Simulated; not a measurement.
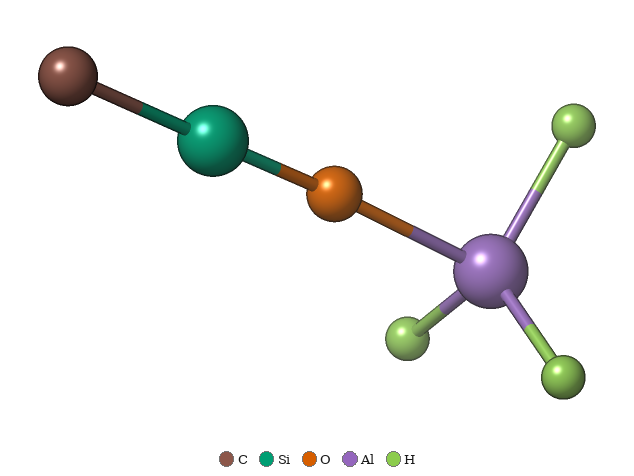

The computed structure is the end point of a PBE0-D4/def2-TZVP optimisation. No frequency run is at hand to confirm it as a minimum. Method: RKS PBE0-D4/def2-TZVPP.

Predict the main results.

The species is CH3AlOSi.
- HOMO energy (Kohn–Sham orbital): −7.62 eV
- LUMO energy (Kohn–Sham orbital): −6.35 eV
- HOMO–LUMO gap: 1.27 eV
- dispersion correction: −12.1 kJ/mol

The PBE0-D4/def2-TZVPP run behind this (7 atoms in its input) took 14 s (wall time) on 2 threads of Arm Neoverse V2. The host was shared, and the program was a development build.
